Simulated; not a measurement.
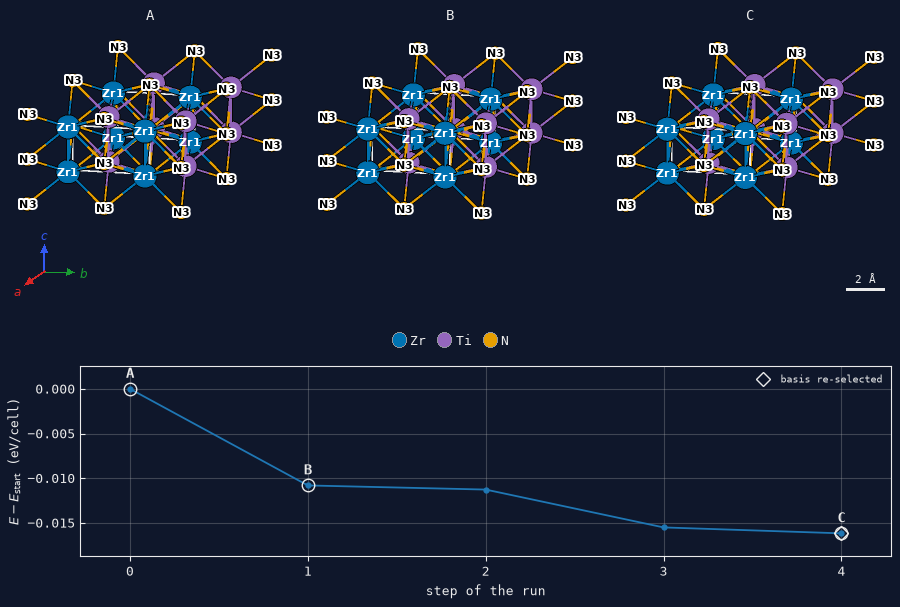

Frames of a relaxation of a crystal of ZrTiN (a generated structure, set up in P-6m2) (coarse preliminary run), marked on the history of the run. Style: ball-and-stick. Shown: the cell of the calculation, repeated 2 × 2 × 2 with one cell outlined, from a free direction.

The calculation used DFT PBE, scalar-relativistic, plane waves, PAW. (plane-wave cutoff 420 eV; k-point mesh 6 × 6 × 6; occupations gaussian; smearing width 0.1 eV; no spin polarisation; cell and atoms relaxed; force threshold 0.04 eV/Å; at most 70 steps)

**Describe the path.**

After 3 accepted moves (4 points after the start) the energy has fallen by 16.2 meV per cell of the calculation. All forces vanish by symmetry, so only the cell relaxes. The pressure goes from 0.39 to −0.07 GPa. At 1 point the geometry stayed and the basis and grid were re-selected for the new cell (energy shift of 0.7 meV per cell of the calculation at most each time). The atoms keep their places relative to the cell (all moves are under 0.005 Å). The drawn cell changes as follows: a = b 4.158 → 4.221 Å (+1.5 %), c 2.866 → 2.803 Å (−2.2 %); the volume changes by +0.8 %. Near-neighbour distances that change, for instance: Zr–Zr 2.866 → 2.803 Å, Ti–Ti 2.866 → 2.803 Å, Ti–Zr 2.400 → 2.437 Å, N–Ti 2.796 → 2.811 Å. The space group stays P-6m2 (No. 187). The run took 35 s on 1 thread of Intel(R) Xeon(R) Processor @ 2.50GHz (Skylake/Cascade Lake), with other jobs on the host, peak memory 0.38 GiB. Energy changes below include the shifts from bases selected anew. From step 0 to 1: volume −1.4 %, energy −10.8 meV per cell of the calculation. From step 1 to 4: volume +2.2 %, energy −5.4 meV per cell of the calculation.
